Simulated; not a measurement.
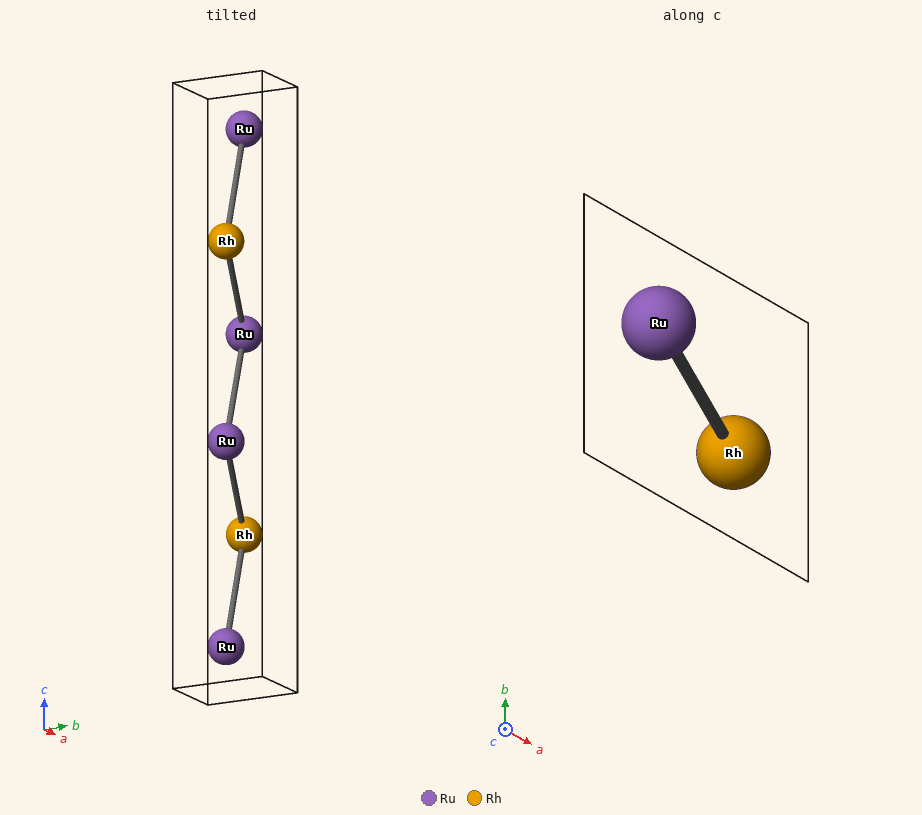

Ball-and-stick drawing of the structure, looking slightly off an axis and along the c axis. Atoms at the boundary of the conventional unit cell (the box) are drawn once for each face, edge or corner they touch. Cell: a = 2.72 Å, b = 2.72 Å, c = 12.94 Å, α = 90.00°, β = 90.00°, γ = 120.00°.

Provenance: a structure type filled with these elements by a generator (whether the compound takes this form wasn't checked). Earlier steps of the study, as a rule a relaxation of our own, may have changed the cell and positions, so they can lie some per cent off the listed ones. It was run through an electronic-structure code as a DFT input.

Q: In words:

A: This is Ru$_{2}$Rh. It is primitive hexagonal, space group P6_3/mmc (No. 194). Cell content 4 Ru, 2 Rh; Z = 2. The coordination shell of Ru holds nine Ru and three Rh in an anticuboctahedral arrangement (about 2.6 to 2.7 Å to Ru, 2.7 Å to Rh). Each Rh atom is coordinated by six Ru and six Rh in an anticuboctahedral arrangement (about 2.7 Å to Ru, 2.7 Å to Rh). The bonds build a three-dimensional framework.

Setup: DFT PBE, scalar-relativistic, plane waves, PAW; plane-wave cutoff 420 eV, the zone sampled with 18×18×4 points, Gaussian smearing of 0.1 eV, no spin polarisation.

Q: What is the electronic character?

A: A metal: bands cross the Fermi level.

Q: State the Bader charges by element.

A: Ru +0.06 e; Rh -0.12 e.

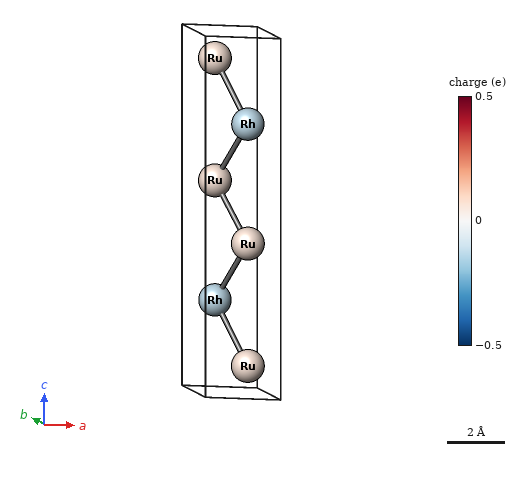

The atoms coloured by those charges. The run's cell of 6 atoms is drawn.

Q: Has the structure come to rest?

A: Yes. All forces vanish to within 0.01 eV/Å. The pressure is 0.0 GPa, close to zero.

Timing: the PBE single point behind this (6 atoms in its input) needed 3.5 min on one thread of AMD EPYC (Zen 3), with a peak memory of 0.81 GiB. The command was `dft run input.yaml --threads 1 --pin off --max-ram 2560MiB --backend cpu --events-out ev --progress --plain --runs-dir out`. The host was shared with other jobs. The program was a development build.
